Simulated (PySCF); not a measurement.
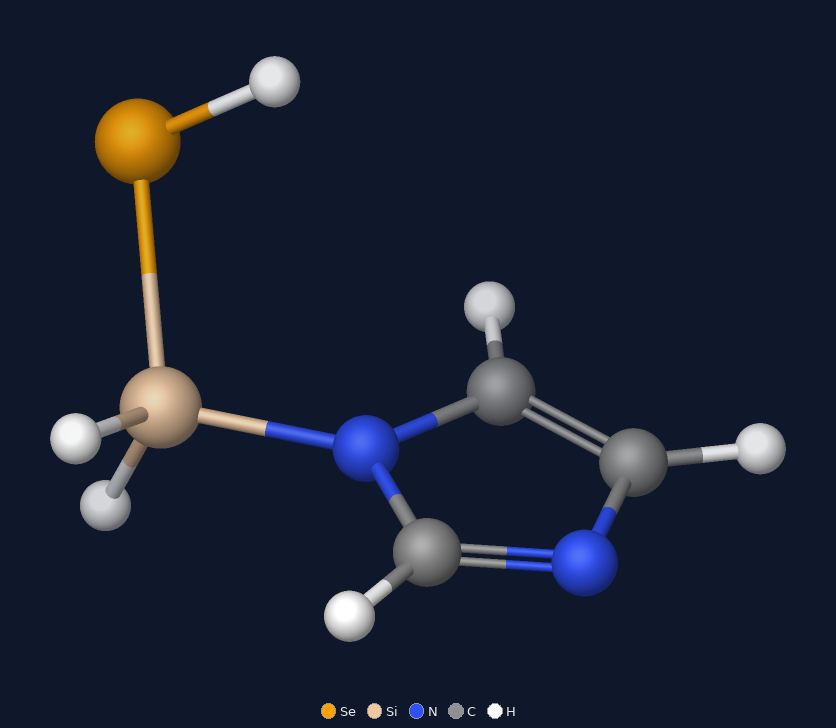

The geometry was computed by an optimisation with GFN2-xTB. No frequency run is at hand to confirm it as a minimum. Method: PBE0/def2-SVPD, gas phase (PySCF 2.14.0). Excitations: vertical, linear response.

Predict the main results.

The species is C₃H₆N₂SeSi (`[SeH][SiH2]n1ccnc1`).
- dipole moment: 2.49 D
- HOMO energy (Kohn–Sham orbital): −6.96 eV
- LUMO energy (Kohn–Sham orbital): −0.62 eV
- HOMO–LUMO gap: 6.34 eV
- mean static polarisability: 98.4 bohr³
- lowest vertical singlet excitation: 5.41 eV
- its oscillator strength: 0.001
- brightest of the 8 lowest singlets: 6.30 eV
- its oscillator strength: 0.08

The geometry is semi-empirical. Around Se, Si such bond lengths and angles can be off by a tenth of an ångström or more and by several degrees, and values that hang on the shape move with them.

Cost: the TDDFT PBE0/def2-SVPD run behind this (13 atoms in its input) took 77 s on one thread of Arm Neoverse N1, with a peak memory of 0.84 GiB. The host was shared, so the time is rough.
